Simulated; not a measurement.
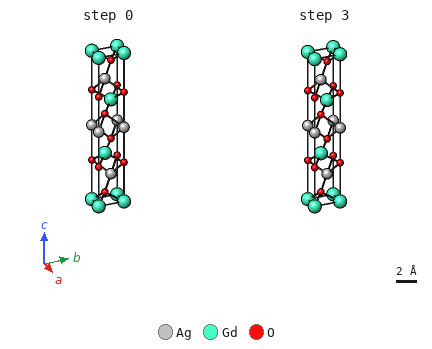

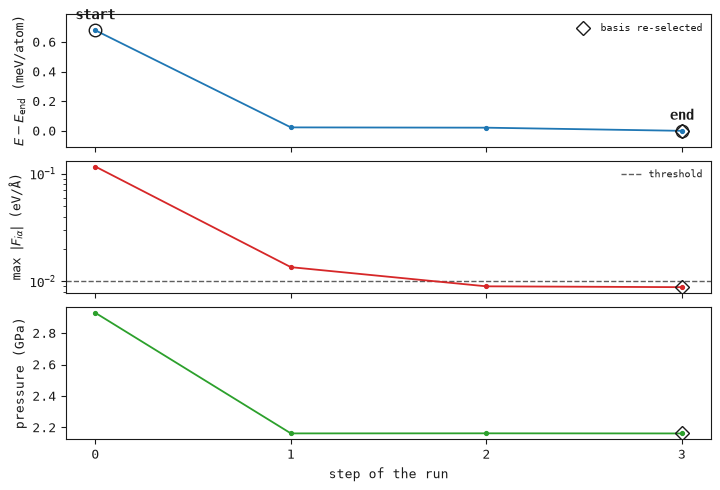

First and last geometry of a relaxation of solid GdAgO2 (built on the NaFeO2 type), with the history of the run. Style: ball-and-stick. Shown: the conventional cell (3 times the calculation's cell), slightly off an axis. Lengths and directions refer to the drawn axes.

Case: volume × 0.980.

All numbers below come from an electronic-structure code, DFT PBEsol, scalar-relativistic, plane waves, PAW. Settings: plane-wave cutoff 420 eV; k-point mesh 10 × 10 × 10; occupations gaussian; smearing width 0.05 eV; collinear spin; cell relaxed at fixed volume; force threshold 0.01 eV/Å; at most 40 steps.

**What do the curves and the structures tell?**

It converged. The largest moves relative to the cell, 0.011 Å, are those of O atoms. Gd and Ag stay in place. The drawn cell changes at constant volume: a = b 3.495 → 3.510 Å (+0.4 %), c 15.685 → 15.554 Å (−0.8 %). Some distances before and after: Gd–Gd 3.495 → 3.510 Å, Ag–Gd 3.302 → 3.290 Å, Gd–O 2.295 → 2.303 Å, Ag–O 2.527 → 2.520 Å. The space group stays R-3m (No. 166). The energy falls by 0.7 meV per atom in 2 accepted moves (3 points after the start). Largest force component: 0.12 eV/Å at the start, 0.0088 eV/Å at the end. The pressure goes from 2.93 to 2.16 GPa. The SCF was repeated once at an unchanged geometry on a basis and grid sized afresh for the cell, which shifted the energy by less than 0.05 meV per atom at most. The run took roughly 3 core-minutes on a shared host.
